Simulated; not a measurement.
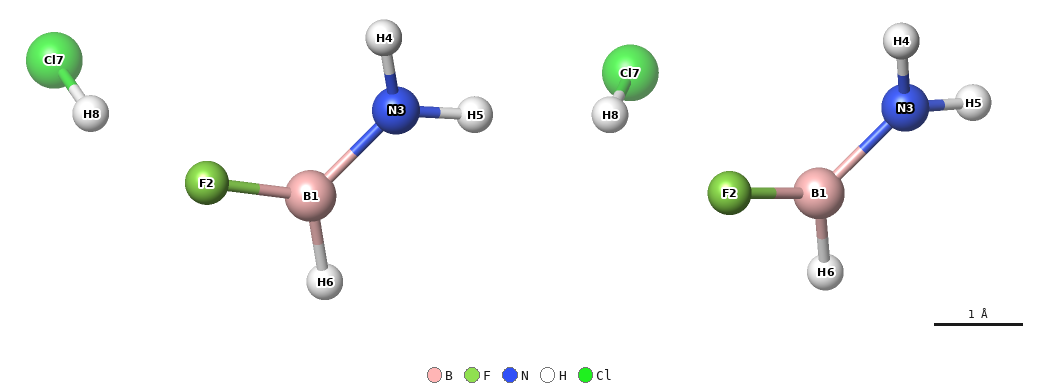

Two geometries of BNH4ClF, drawn at one scale. One is the start of a relaxation, the other its converged end. A ball-and-stick model, seen at a tilt.

Computed with RKS PBE0/def2-SVP. Set-up: no spin polarisation; force threshold 0.03 eV/Å; at most 50 steps.

Which geometry has the lower energy?

The left one is the relaxed one. The run was meant to prepare an end point of a later path (reaction) calculation, from a guessed geometry; whether the relaxed structure still is that end point isn't judged here. The largest move after the best rigid fit is that of Cl7, 0.67 Å. By element the largest moves are Cl 0.67 Å, H 0.35 Å, F 0.27 Å, B 0.13 Å, N 0.12 Å. Among the contacts that change: Cl7–H8 1.333 → 1.291 Å, B1–F2 1.339 → 1.352 Å. Over 9 accepted moves (11 points after the start) the energy falls by 9.45 kJ/mol. Largest force component: 1 eV/Å at the start, 0.014 eV/Å at the end. The line search rejected the trial steps at points 2, 6 of the run, counted from 0.

Time and hardware: the PBE0/def2-SVP relaxation behind this (8 atoms in its input) took 39 s on one thread of Arm Neoverse V1, with a peak memory of 0.15 GiB. The host was shared, and the program was a development build.
